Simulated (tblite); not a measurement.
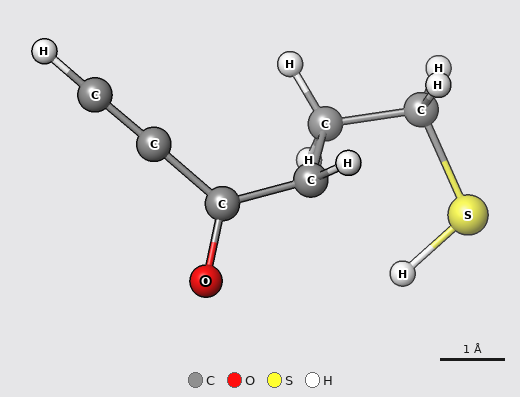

Starting structure of C₆H₇OS (multiplicity 2). The picture is a ball-and-stick view, seen at a tilt.

Method: GFN2-xTB geometry optimisation, gas phase (tblite).

```xyz
15

C     3.3597    0.7833   -0.1852
C     2.4152    0.0859   -0.5019
C     1.3139   -0.7511   -0.8768
O     1.5751   -1.9048   -1.3267
C    -0.0956   -0.3464   -0.7973
C    -0.5472    0.2400    0.4956
C    -2.0244    0.5689    0.2896
S    -2.8348   -1.0251   -0.0974
H     4.1742    1.4042    0.0688
H    -0.4789    0.1813   -1.6925
H    -0.5045   -0.5570    1.2619
H     0.0259    1.1106    0.8317
H    -2.4602    1.0108    1.2241
H    -2.0700    1.2091   -0.5950
H    -1.8527   -2.0016   -0.1321
```

### Where does the relaxation end?

The energy falls by 29.2 kcal/mol in 180 geometry steps. H9 moves most after the best rigid fit: 2.44 Å. Largest moves by element: H 2.44 Å, S 2.35 Å, C 1.59 Å, O 1.39 Å. Near-neighbour distances that change, for instance: S8–H15 1.385 → 1.333 Å, C3–C5 1.469 → 1.423 Å, C7–H13 1.122 → 1.089 Å, C3–O4 1.266 → 1.234 Å. Among the angles between lasting bonds that change: C7–S8–H15 107.8° → 96.5°, C3–C5–C6 116.5° → 124.9°, C2–C3–C5 124.2° → 115.9°. Among other motions, groups turn about C7–S8 by about 60°.

Step by step:

```tsv
step	E − E(0), kcal/mol
0	0.00
1	-3.75
2	-7.11
3	-9.22
4	-11.66
5	-13.49
6	-14.04
7	-14.87
8	-15.48
9	-16.38
10	-16.87
19	-20.07
28	-23.60
37	-24.81
46	-26.37
55	-27.19
64	-27.25
73	-27.26
82	-27.29
91	-27.34
99	-27.37
108	-27.59
117	-27.97
126	-28.47
135	-28.65
144	-28.76
153	-29.01
162	-29.09
171	-29.17
180	-29.18
```

Final geometry:

```xyz
15

C     2.6805   -0.3456    0.7065
C     1.9520   -0.3329   -0.2481
C     1.1257   -0.4058   -1.4326
O     1.4881   -1.0508   -2.4203
C    -0.1207    0.2781   -1.3648
C    -0.6199    1.0007   -0.1850
C    -1.7397    0.2195    0.5401
S    -1.0988   -1.1993    1.4769
H     3.3059   -0.3347    1.5508
H    -0.7715    0.1840   -2.2235
H     0.1876    1.1970    0.5231
H    -1.0649    1.9498   -0.5010
H    -2.2175    0.8535    1.2857
H    -2.4866   -0.1352   -0.1689
H    -0.6246   -1.8702    0.4278
```

After the run, drawn alike:

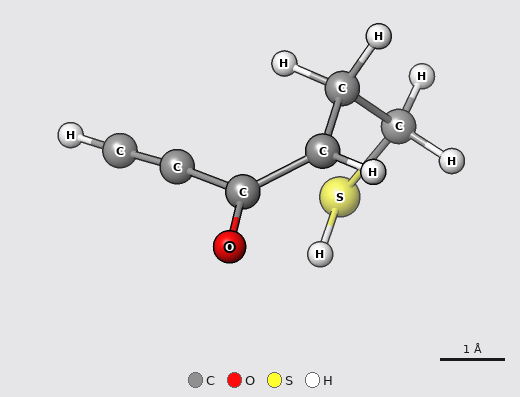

Cost: the GFN2-xTB geometry optimisation behind this (15 atoms in its input) took 1.2 s (wall time) on one thread of Arm Neoverse V1, with a peak memory of 0.18 GiB. The host was shared, so the time is rough.
